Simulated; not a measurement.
# C4H4O2Ti: what the fields show

```yaml
atoms:
  - { symbol: C, position_ang: [1.0903, -2.6719, 0.8121] }
  - { symbol: C, position_ang: [0.7220, -1.5071, 0.7088] }
  - { symbol: C, position_ang: [-0.8899, 0.5547, -1.2760] }
  - { symbol: C, position_ang: [-1.4780, 0.6129, -2.3502] }
  - { symbol: O, position_ang: [-0.9780, 0.8487, 1.8187] }
  - { symbol: O, position_ang: [1.4997, 1.4418, 0.4225] }
  - { symbol: Ti, position_ang: [0.0918, 0.4118, 0.4961] }
  - { symbol: H, position_ang: [1.4079, -3.6971, 0.8995] }
  - { symbol: H, position_ang: [-0.9866, 1.5122, 2.5156] }
  - { symbol: H, position_ang: [2.3145, 1.6179, -0.0561] }
  - { symbol: H, position_ang: [-1.9969, 0.6573, -3.2927] }
```

Geometry: PBE0-D4/def2-SVP.

The calculation used isolated molecule in a Gaussian basis; Kohn-Sham density functional theory, functional PBE0.

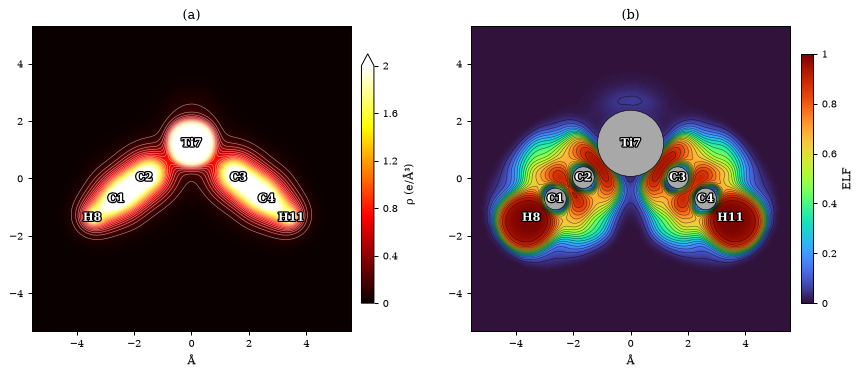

Figure 1. (a) total electron density; (b) electron localisation function on the plane of atoms C2, Ti7 and C3. Grey discs cover the atomic cores in the ELF map.

**Interpret the plot.**

- Atoms in the plane: C, Ti and H.
- C–C (1.23 Å): ρ is about 2.7 e/Å³ halfway; the ELF peaks at about 0.85 between the atoms: a short, multiple covalent bond.
- C–Ti (2.03 Å): ρ at the midpoint is about 0.76 e/Å³; the ELF peaks at about 0.95 in the valence shell of C, 0.7 Å from its nucleus, and is about 0.45 at the midpoint.
- C–H (1.08 Å): ρ at the midpoint is about 2 e/Å³; the ELF climbs to about 1 towards the hydrogen, as it does in any bond to H (a covalent bond by its length).

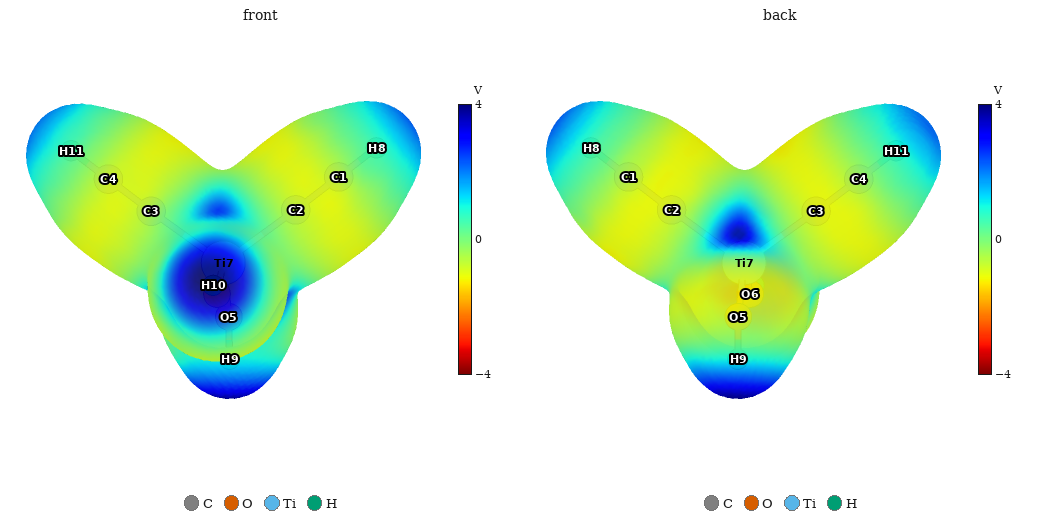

Figure 2. The molecular electrostatic potential painted on the density surface at 0.004 e/bohr³, seen from the front and from behind; the colour scale runs from red (negative) to blue (positive).

**Which sites attract a positive test charge, and which a negative one?**

A positive charge is drawn to the negative regions and a negative charge to the positive ones. The most negative region (about −1.2 V) lies over C2, C3, C4 and O5, the most positive (about +3.9 V) over H9 and H10.

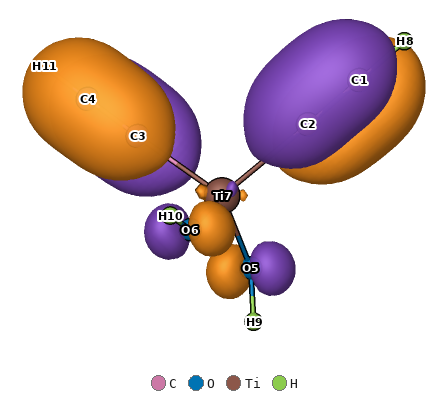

Figure 3. The HOMO−1 at ±0.08 Å⁻³ᐟ² (orange and purple are the two phases), seen at a tilt.

**What is the character of this orbital?**

By Hirshfeld shares it lies mainly on C1 (about 25 %), C4 (about 25 %), C2 (about 20 %) and C3 (about 20 %). Its energy is −7.96 eV.

Run time: the run behind this (11 atoms in its input) needed 11 s (wall time) on 2 threads of Arm Neoverse V2. The command was `dft run input.yaml --threads 2 --pin off --max-ram 6090MiB --events-out events.jsonl --progress --plain --runs-dir runs`. The host was shared with other jobs. The program was a development build.
